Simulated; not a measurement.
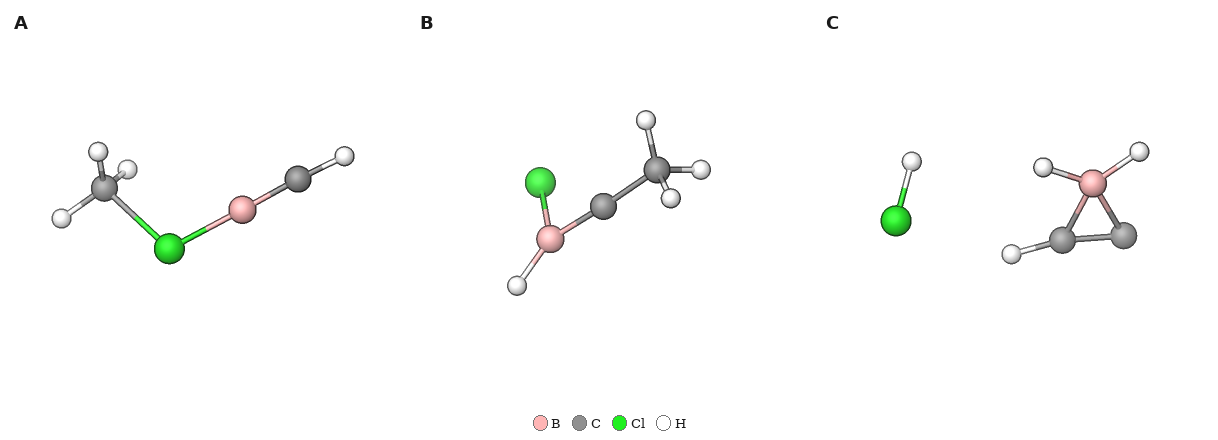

3 stationary structures of one formula. Geometries: PBE-D4/def2-SVP. Electronic energies: PBE-D4/def2-SVP, without zero-point energy. No frequency run is at hand to confirm each as a minimum. Each is one conformer, not always the lowest.

**Rank them by energy, lowest first.**

B is lowest (Cs); C lies 188.5 kJ/mol above it (C1), A lies 260.8 kJ/mol above it.

Run times: 3 timed runs behind this (inputs of 8 atoms) took 15 to 37 s of wall time each, on 2 threads of AMD EPYC 9R45. The hosts were shared, so the times are rough. The program was a development build.
